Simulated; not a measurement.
# Calculations on C2H12N2Si2

**1. Relaxation**

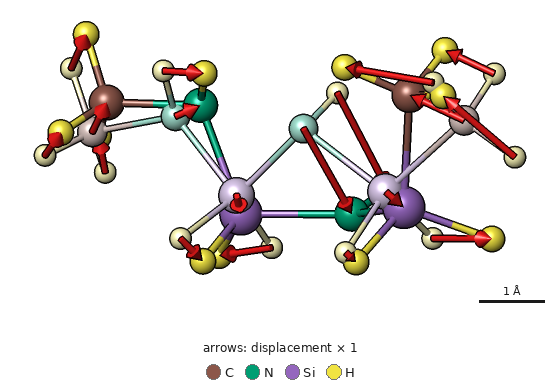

A relaxation of C$_{2}$H$_{12}$N$_{2}$Si$_{2}$. The starting structure is drawn faded, the final one solid; red arrows show the displacements, at their true length. The two geometries are superimposed by the best rigid fit.

A ball-and-stick model, seen at a tilt.

The run was meant to prepare an end point of a later path (torsion) calculation, from a guessed geometry; whether the relaxed structure still is that end point isn't judged here.

Theory: RKS PBE/STO-3G. Settings: no spin polarisation; force threshold 0.015 eV/Å; at most 40 steps.

Q: What did the optimiser do to the structure, and how much energy did it gain?

A: An H atom moves most after the best rigid fit: 1.91 Å. By element the largest moves are H 1.91 Å, N 1.76 Å, C 0.95 Å, Si 0.48 Å. Near-neighbour distances that change, for instance: Si–Si 2.739 → 3.114 Å, C–H 1.025 → 1.120 Å, N–Si 1.651 → 1.741 Å, N–Si 1.716 → 1.805 Å. Among the angles between lasting bonds that change: Si–N–Si 107.1° → 126.2°, N–Si–N 95.5° → 111.0°, C–N–Si 124.8° → 112.8°. After 24 accepted moves (25 points after the start) the energy has fallen by 32.6 kcal/mol. The largest force component goes from 4.4 to 0.011 eV/Å. The line search rejected the trial step at point 8 of the run, counted from 0. The run took 80 s on 1 thread of Intel(R) Xeon(R) Platinum 8488C (Sapphire Rapids), on a shared host, peak memory 0.16 GiB.

Limits of the set-up: STO-3G is a minimal basis, so the numbers are rough.

**2. Relaxation**

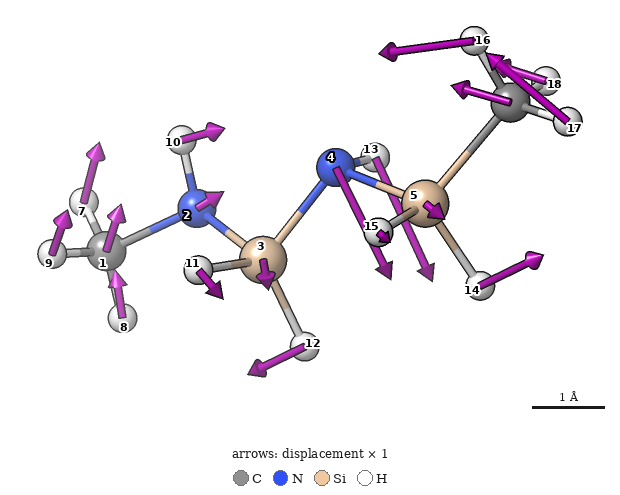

A relaxation of C2H12N2Si2. The starting structure is drawn; purple arrows show the displacements, at their true length. The two geometries are superimposed by the best rigid fit.

Style: ball-and-stick. Shown at a tilt.

The run was meant to prepare an end point of a later path (torsion) calculation, from a guessed geometry; whether the relaxed structure still is that end point isn't judged here.

All numbers below come from an electronic-structure code, RKS PBE/STO-3G. Set-up: no spin polarisation; force threshold 0.015 eV/Å; at most 40 steps.

What happened in the run?

The largest move after the best rigid fit is that of an H atom, 1.92 Å. By element the largest moves are H 1.92 Å, N 1.76 Å, C 0.95 Å, Si 0.48 Å. Among the contacts that change: Si–Si 2.739 → 3.114 Å, C–H 1.025 → 1.120 Å, N–Si 1.651 → 1.741 Å, N–Si 1.716 → 1.804 Å. Among the angles between lasting bonds that change: Si–N–Si 107.1° → 126.1°, N–Si–N 95.5° → 111.0°, C–N–Si 124.8° → 113.0°. The energy falls by 136.2 kJ/mol in 25 accepted moves (27 points after the start). Largest force component: 4.4 eV/Å at the start, 0.014 eV/Å at the end. The line search rejected the trial steps at points 8, 9 of the run, counted from 0.

Limits of the set-up: STO-3G is a minimal basis, so the numbers are rough.

**3. Path**

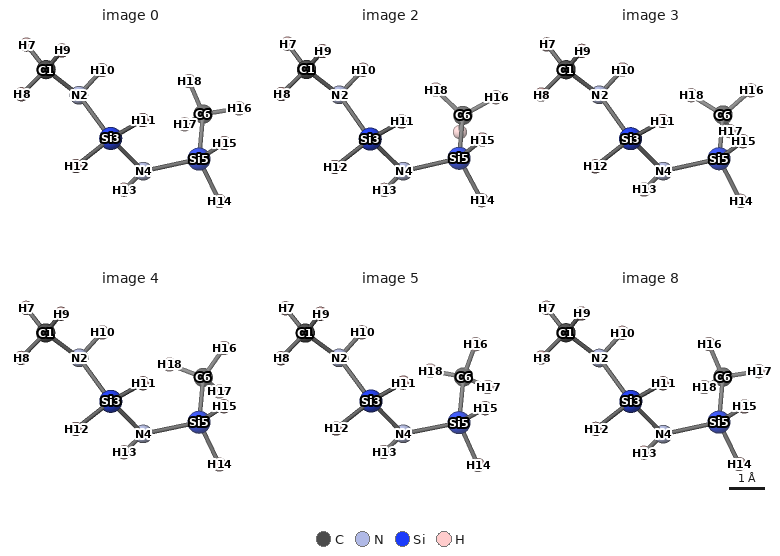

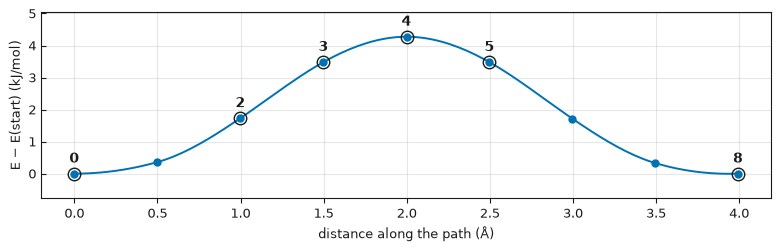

NEB run on C2H12N2Si2. Images are numbered from 0 (start) to 8 (end). The picture is a ball-and-stick view, seen at a tilt.

Theory: RKS PBE/STO-3G. Set-up: 7 movable images; climbing image; force threshold 0.05 eV/Å; iteration limit 60; starting path through a guess of the saddle point.

**Read off the barrier and say what moves.**

The motion is a rotation about the Si5–C6 bond by about 120°. No bond forms or breaks between the ends. The barrier is about 4.27 kJ/mol in both directions, with image 4 at the top; the ends have the same energy. The band converged in 32 iterations, with a climbing image at the top. At the top, the vibrational analysis gives one imaginary mode (133i cm⁻¹), as a transition state must have.

Limits of the set-up: STO-3G is a minimal basis, so the numbers are rough.
